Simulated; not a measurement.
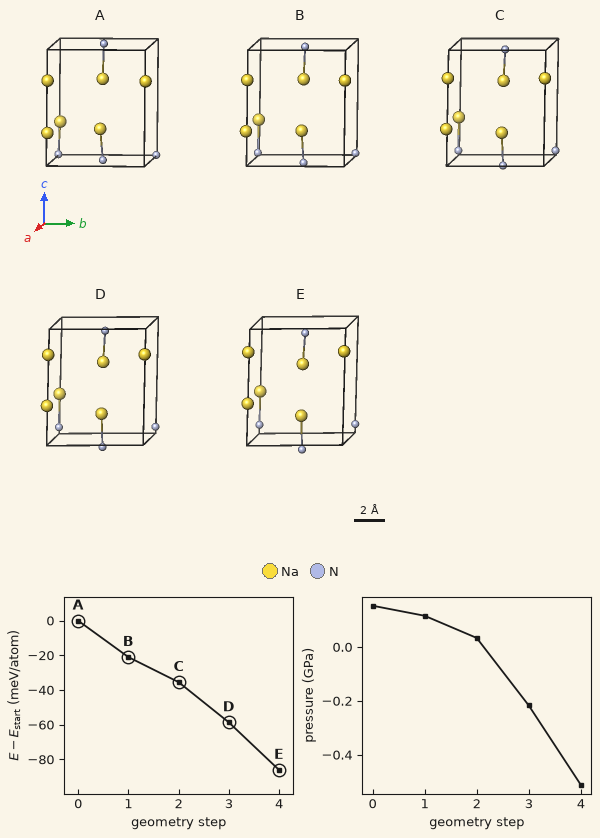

Frames of a relaxation of solid Na$_{2}$N (a generated structure, set up in P1) (coarse preliminary run), marked on the history of the run. A ball-and-stick model of the cell of the calculation, seen slightly off an axis.

Theory: DFT PBE, scalar-relativistic, plane waves, PAW.

Input
```yaml
crystal:
  lattice:
    - [3.9536385139, -0.0466471821, -0.0800310127]
    - [-0.0807952894, 6.7924279189, 0.1154192198]
    - [-0.1641876271, 0.1367097915, 8.0135295073]
  atoms:
    - { symbol: Na, position: [0.4989488641, 0.4810089541, 0.2726811121] }
    - { symbol: Na, position: [0.0068667745, 0.0090913235, 0.2841766209] }
    - { symbol: Na, position: [0.475550734, 0.4993785654, 0.7001071144] }
    - { symbol: Na, position: [-0.0112375062, 0.0040446364, 0.7321965235] }
    - { symbol: "N", position: [0.0359011421, -0.0043445611, 0.0063185947], spin: 1.68 }
    - { symbol: "N", position: [0.4939699914, 0.5108210817, 0.0045200344], spin: 1.68 }
basis:
  ecutwfc: 420
kpoints:
  mp_grid: { grid: [6, 4, 4] }
hamiltonian:
  xc: pbe
scf:
  occupations: { method: gaussian, width: 0.2 }
  lower_state_search: "off"
output:
  forces: true
  stress: true
  eigenvalues: true
  populations: true
magnetization:
  spin_polarized: true
relax:
  adjacent_minimum: "off"
  f_tol: 0.025
  max_steps: 60
  cell: { stress_tol: 0.25 }
```

Command:
```bash
dft run input.yaml --threads 1 --pin off --max-ram 2048MiB --backend cpu --events-out ev --progress --plain --runs-dir out
```

Question: What happens along the run?

Answer: The run was cut off at its time limit before the relaxation converged, so the last structure is only a point on the way. The largest move relative to the cell is that of N6, 0.74 Å along −c. By element the largest moves are N 0.74 Å, Na 0.62 Å. The volume changes by −3.4 %, with a 3.955 → 3.914 Å (−1.0 %), b 6.794 → 6.655 Å (−2.0 %), c unchanged at 8.016 Å, α 88.0° → 86.2°, β 92.3° → 94.3°, γ 91.4° → 90.9°. Among the contacts that change: Na3–N6 2.442 → 2.180 Å, Na1–N6 2.152 → 2.317 Å, Na4–N5 2.197 → 2.301 Å, Na2–N5 2.240 → 2.274 Å. Among the angles between lasting bonds that change: Na2–N5–Na4 171.2° → 158.3°, Na1–N6–Na3 172.7° → 170.3°. The space group stays P1 (No. 1). The energy falls by 86.0 meV per atom in 4 geometry steps. The largest force component goes from 1.1 to 0.46 eV/Å. Pressure: 0.15 GPa at the start and −0.51 GPa at the end. From step 0 to 1: N6 moves most (0.19 Å), volume −0.9 %, energy −21.0 meV per atom. From step 1 to 2: N6 moves most (0.20 Å), volume −0.9 %, energy −14.5 meV per atom. From step 2 to 3: N5 moves most (0.19 Å), volume −0.8 %, energy −23.2 meV per atom. From step 3 to 4: N5 moves most (0.19 Å), volume −0.9 %, energy −27.4 meV per atom.

Cost: the PBE cell relaxation behind this (6 atoms in its input) was stopped at its time limit after 4.8 min of wall time on one thread of Arm Neoverse V2, with a peak memory of 0.72 GiB. The host was shared, so the time is rough. The program was a development build.
